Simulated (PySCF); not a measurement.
## Run report: CH2BClO2, polarizability calculation

System: CH2BClO2, SMILES OB1OC1Cl.
Method: HF/def2-SVP, RHF (PySCF 2.14.0).

The geometry comes from this level: PBE0-D4/def2-TZVP.

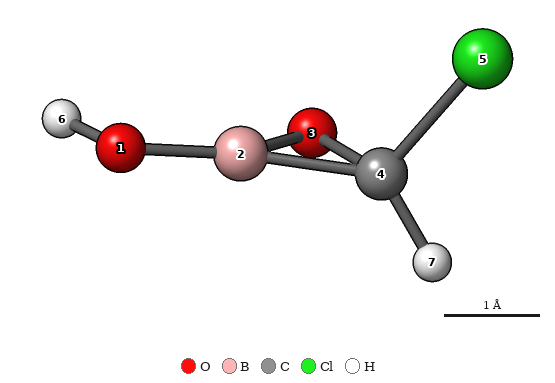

The structure (ball-and-stick view, seen at a tilt; atoms are numbered from 1 in the order of the input). Bond lengths as drawn: B–C 1.50 Å, B–O 1.33 to 1.35 Å, C–Cl 1.75 Å, C–H 1.08 Å, C–O 1.48 Å and H–O 0.96 Å.

Key numbers:

| quantity | value |
| --- | --- |
| outcome | converged |
| total energy | −672.669691 hartree |
| basis functions | 84 |
| HOMO | −11.10 eV |
| LUMO | 3.99 eV |
| dipole moment | 2.30 D |
| hardware | 1 thread of Arm Neoverse V2, 24 GiB of memory available, shared host |
| wall time | 97 s |
| peak memory | 0.12 GiB |

The input (run.py):
```python
# OB1OC1Cl
import numpy
from pyscf import gto
from pyscf.prop.polarizability import rhf

molecule = gto.Mole()
molecule.atom = '''
O     -2.021062     0.158359     2.784700
B     -0.550855    -0.208248     0.772520
O     -0.310104    -1.726454    -1.254400
C      1.573575     0.334670    -1.027633
Cl     1.351721     2.669049    -3.361067
H     -3.423050    -0.995130     2.901108
H      3.495426    -0.360749    -0.901777
'''
molecule.verbose = 3
molecule.unit = 'bohr'
molecule.max_memory = 40
molecule.basis = 'def2-svp'
molecule.build()

hf = molecule.RHF()
hf.direct_scf_tol = 1e-13
hf.conv_tol = 1e-08
hf.max_cycle = 60
hf.kernel()

e_tot = hf.e_tot
print('Final energy', e_tot)
pol = rhf.Polarizability(hf)
alpha = pol.polarizability()
print('isotropic polarizability %.4f bohr^3' % (numpy.trace(alpha) / 3))
alpha_w = pol.polarizability_with_freq(freq=0.0774)
beta = pol.hyper_polarizability()
```

Launched with:
```bash
OMP_NUM_THREADS=1 python run.py
```

Log:
```
converged SCF energy = -672.669690677585
Final energy -672.6696906775851
isotropic polarizability 31.4913 bohr^3
```

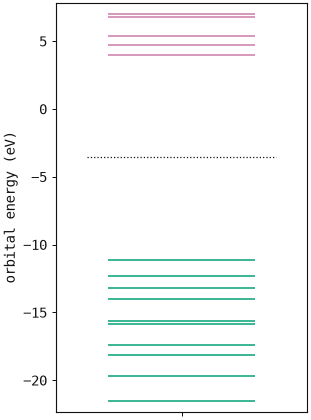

Orbital energies near the frontier; the dotted line parts filled from empty levels, and levels within 0.02 eV of each other stand side by side. Highest filled −11.10 eV, lowest empty 3.99 eV, 15.09 eV apart.
